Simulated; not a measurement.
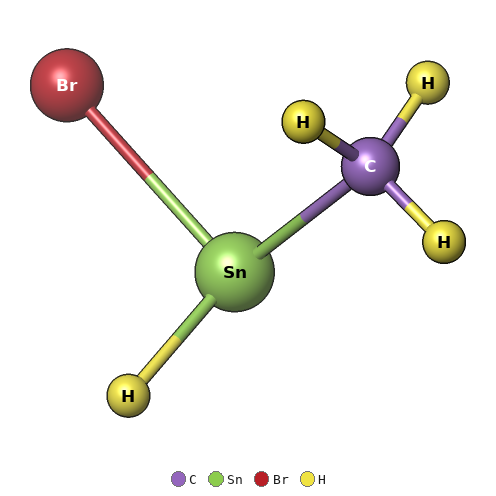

Charge 0, doublet. Computed geometry: PBE0-D4/def2-TZVP optimisation. Properties computed with UKS CAM-B3LYP-D4/def2-TZVPP, core potentials on Sn.

Give the dispersion correction at this level.

−12.7 kJ/mol.

What is the HOMO energy (Kohn–Sham orbital)?

−7.46 eV.

What is the ⟨S²⟩ of the determinant?

0.753.

A run of the CAM-B3LYP-D4/def2-TZVPP single point behind this (7 atoms in its input) took 8 s (wall time) on 2 threads of AMD EPYC 7R13. The host was shared with other jobs. The program was a development build.
